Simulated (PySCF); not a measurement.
**C4H9FO: NMR shielding calculation**

- system: C4H9FO, SMILES CO[C@@H](C)CF
- method: GIAO HCTH407/6-31++G** NMR shielding, non-relativistic, gas phase (PySCF 2.14.0)

The geometry comes from this level: GFN2-xTB. It belongs to a series of runs on one base structure; here: HCTH407/6-31++G**; damp 0.3; aux def2-qzvpp-jkfit. Figures and captions count atoms from 1; the log counts them from 0 in places.

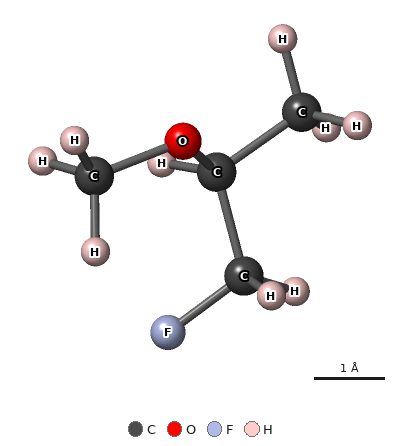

The input geometry (ball-and-stick view, seen at a tilt).

### Input file
```
{"job": {"kind": "nmr", "xc": "HCTH407", "basis": "6-31++G**", "pop": true, "scf": {"damp": 0.3, "aux": "def2-qzvpp-jkfit"}}, "charge": 0, "multiplicity": 1}
C      1.995917    -0.144139     0.385797
O      0.694230    -0.570115     0.712762
C     -0.290044    -0.245036    -0.245330
C     -1.547391    -1.027002     0.121537
C     -0.595523     1.259987    -0.277965
F      0.279410     1.931829    -1.099532
H      2.296435    -0.518423    -0.600099
H      2.085490     0.946533     0.388571
H      2.651127    -0.561545     1.147788
H      0.060244    -0.540484    -1.249437
H     -1.929276    -0.681422     1.078363
H     -2.310762    -0.900714    -0.640559
H     -1.301020    -2.080835     0.210451
H     -0.496621     1.692829     0.721832
H     -1.596631     1.446524    -0.676090
```

The first line tells a small driver script what to run in PySCF; the rest is the geometry in Å.

Launch command:
```bash
OMP_NUM_THREADS=1 python <driver script> task.json out
```

### The program's output
```
final grid: 115992 points
cycle   1  E = -332.7440952448  dE =  4.240e-01  |g| = 7.771e-01  |ddm| = 3.489e+00
cycle   2  E = -332.3604925566  dE =  3.836e-01  |g| = 1.583e+00  |ddm| = 5.346e+00
cycle   3  E = -332.8643478144  dE = -5.039e-01  |g| = 1.963e-01  |ddm| = 4.671e+00
cycle   4  E = -332.8719949532  dE = -7.647e-03  |g| = 6.917e-02  |ddm| = 3.291e-01
cycle   5  E = -332.8729105341  dE = -9.156e-04  |g| = 2.057e-02  |ddm| = 1.050e-01
cycle   6  E = -332.8729712526  dE = -6.072e-05  |g| = 8.527e-03  |ddm| = 3.566e-02
cycle   7  E = -332.8729864365  dE = -1.518e-05  |g| = 8.761e-04  |ddm| = 1.218e-02
cycle   8  E = -332.8729865724  dE = -1.359e-07  |g| = 4.143e-04  |ddm| = 2.545e-03
cycle   9  E = -332.8729866128  dE = -4.037e-08  |g| = 8.781e-05  |ddm| = 7.963e-04
cycle  10  E = -332.8729866147  dE = -1.914e-09  |g| = 1.541e-05  |ddm| = 2.616e-04
cycle  11  E = -332.8729866147  dE = -3.888e-11  |g| = 9.853e-06  |ddm| = 5.381e-05
converged SCF energy = -332.8729866147

GIAO shielding tensors (ppm)
atom      isotropic    diamagn.    paramagn.     s11        s22        s33       span
  0 C      135.005     242.960    -107.955    104.909    111.593    188.514     83.605
  1 O      273.583     387.242    -113.659    236.468    262.116    322.165     85.698
  2 C      113.274     249.254    -135.979     96.746    100.205    142.872     46.126
  3 C      175.262     246.252     -70.990    153.747    176.793    195.248     41.501
  4 C      102.072     241.916    -139.844     64.602     90.694    150.918     86.316
  5 F      397.067     467.571     -70.505    368.344    374.436    448.420     80.076
  6 H       28.341      27.961       0.380     25.054     26.196     33.773      8.719
  7 H       27.678      28.323      -0.645     23.744     26.407     32.882      9.138
  8 H       27.911      28.470      -0.559     24.181     25.647     33.906      9.725
  9 H       27.856      30.695      -2.839     26.161     26.981     30.426      4.265
 10 H       30.806      29.439       1.367     27.546     29.306     35.567      8.022
 11 H       30.962      30.210       0.752     26.923     28.812     37.151     10.228
 12 H       30.550      29.263       1.287     26.612     28.775     36.262      9.651
 13 H       26.934      29.350      -2.416     23.709     27.544     29.550      5.842
 14 H       26.962      29.545      -2.583     21.963     28.631     30.292      8.329
```

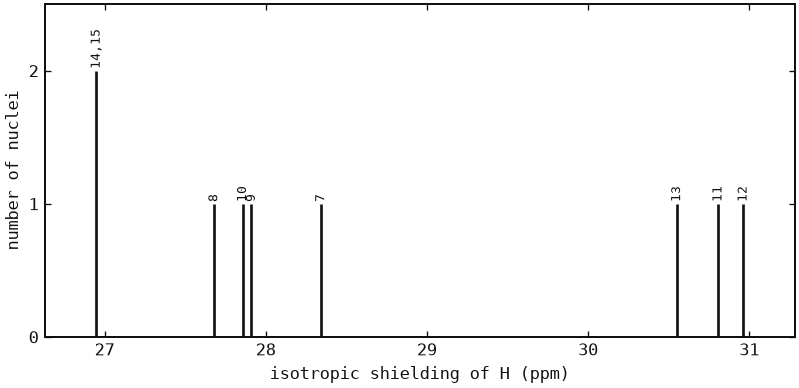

Isotropic shieldings of the hydrogen nuclei in this fixed geometry, labelled by atom number; shielding grows to the right, so chemical shift grows to the left. The least shielded is H14 (26.9 ppm), the most shielded H12 (31.0 ppm).

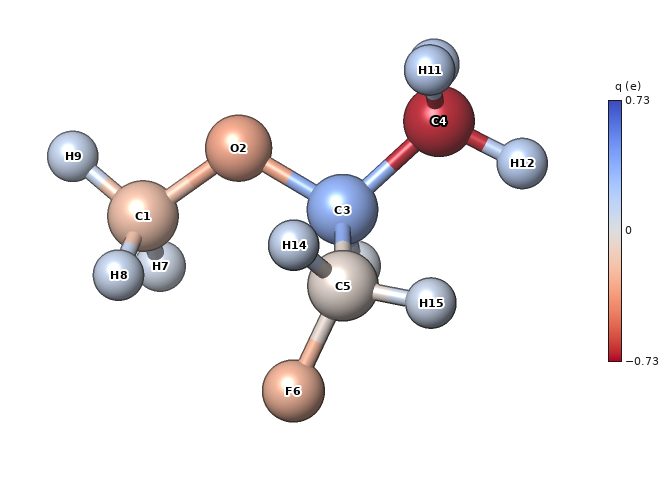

ESP-fitted charges, as the colour of each atom (ball-and-stick view, seen at a tilt; atoms are numbered from 1 in the order of the input). By element: C −0.69 to +0.36, O −0.33, F −0.25 and H +0.06 to +0.20 e.

### Summary

```json
{"quantity": "outcome", "value": "converged"}
{"quantity": "total energy", "value": "−332.872987 hartree"}
{"quantity": "HOMO", "value": "−6.07 eV"}
{"quantity": "LUMO", "value": "−0.55 eV"}
{"quantity": "dipole moment", "value": "0.89 D"}
{"quantity": "isotropic shielding, C", "value": "102.1 to 175.3 ppm"}
{"quantity": "isotropic shielding, O", "value": "273.6 ppm"}
{"quantity": "isotropic shielding, F", "value": "397.1 ppm"}
{"quantity": "isotropic shielding, H", "value": "26.9 to 31.0 ppm"}
{"quantity": "hardware", "value": "1 CPU thread, shared host"}
{"quantity": "wall time", "value": "78 s"}
{"quantity": "peak memory", "value": "0.61 GiB"}
```

### Remarks

Settings chosen away from the usual ones: HCTH407/6-31++G**; damp 0.3; aux def2-qzvpp-jkfit.
